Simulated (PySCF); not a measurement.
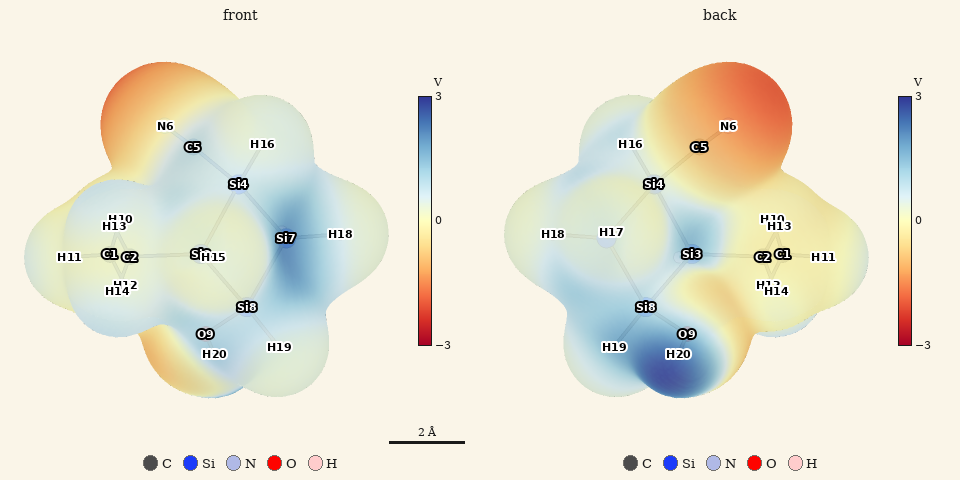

C₃H₁₁NOSi₄. The electrostatic potential painted on the density surface at 0.002 e/bohr³, seen from the front and from behind; red is negative and blue positive.

Geometry: GFN2-xTB.

Level of theory: PBE0/pcSseg-1, SCF density, gas phase, non-relativistic in PySCF 2.14.0.

```yaml
atoms:
  - { symbol: C, position_ang: [-1.9080, 1.0514, -0.7629] }
  - { symbol: C, position_ang: [-2.0320, 0.5496, 0.6702] }
  - { symbol: Si, position_ang: [-0.4724, -0.3905, 1.2486] }
  - { symbol: Si, position_ang: [1.5872, 0.7957, 1.0628] }
  - { symbol: C, position_ang: [1.4149, 2.3979, 0.1243] }
  - { symbol: N, position_ang: [1.2742, 3.3575, -0.4911] }
  - { symbol: Si, position_ang: [2.4876, -0.9228, -0.2962] }
  - { symbol: Si, position_ang: [0.4234, -2.0591, -0.1663] }
  - { symbol: O, position_ang: [-0.4378, -1.9746, -1.5589] }
  - { symbol: H, position_ang: [-1.0851, 1.7576, -0.8583] }
  - { symbol: H, position_ang: [-2.8209, 1.5557, -1.0765] }
  - { symbol: H, position_ang: [-1.7279, 0.2226, -1.4439] }
  - { symbol: H, position_ang: [-2.2264, 1.3971, 1.3318] }
  - { symbol: H, position_ang: [-2.9029, -0.1065, 0.7441] }
  - { symbol: H, position_ang: [-0.7720, -0.8163, 2.6347] }
  - { symbol: H, position_ang: [2.3101, 1.2946, 2.2463] }
  - { symbol: H, position_ang: [3.0130, -0.5317, -1.6129] }
  - { symbol: H, position_ang: [3.6286, -1.6125, 0.3248] }
  - { symbol: H, position_ang: [0.4575, -3.4824, 0.2168] }
  - { symbol: H, position_ang: [-0.2162, -2.4725, -2.3403] }
```

Describe the electrostatic potential map.

The most negative region (about −1.9 V) lies over N6, the most positive (about +2.7 V) over H20. N6 is a likely acceptor of a hydrogen bond.

Timing: the PBE0/pcSseg-1 NMR shielding run behind this (20 atoms in its input) took 66 s of wall time on one thread of Arm Neoverse V2, with a peak memory of 1.1 GiB. The host was shared with other jobs.
